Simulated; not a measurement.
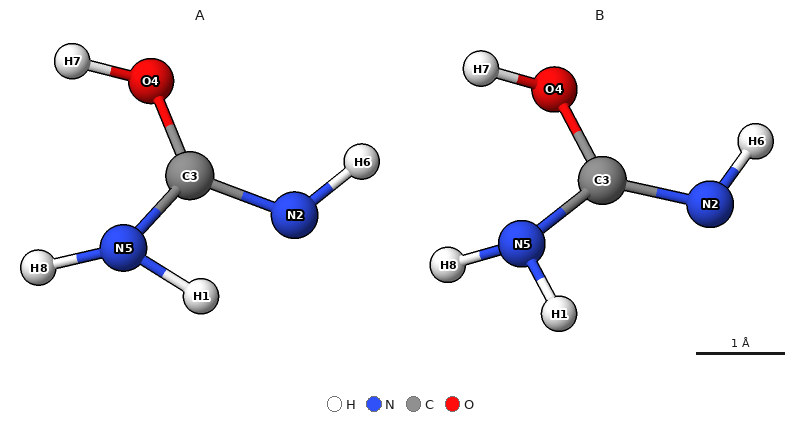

Two geometries of CH$_{4}$N$_{2}$O (started from a transition state, displaced along its imaginary mode), drawn at one scale. One is the start of a relaxation, the other its converged end. The picture is a ball-and-stick view, seen at a tilt.

Theory: RKS PBE0-D4/def2-TZVP. (force threshold 0.005 eV/Å; at most 200 steps)

Q: Which of the two is the end point?

A: Structure B is the relaxed one. After 10 geometry steps the energy has fallen by 115.8 kJ/mol. Largest force component: 2.5 eV/Å at the start, 0.005 eV/Å at the end. H1 moves most after the best rigid fit: 0.62 Å. Largest moves by element: H 0.62 Å, N 0.22 Å, C 0.16 Å, O 0.10 Å. Near-neighbour distances that change, for instance: H1–N5 1.049 → 1.009 Å, C3–O4 1.334 → 1.358 Å, N5–H8 1.032 → 1.009 Å, N2–H6 0.992 → 1.015 Å. Among the angles between lasting bonds that change: H1–N5–C3 84.7° → 111.6°, H1–N5–H8 135.0° → 112.4°, N2–C3–N5 106.9° → 122.6°. Cost: 29 s on 2 threads of Arm Neoverse V1, with other jobs on the host.
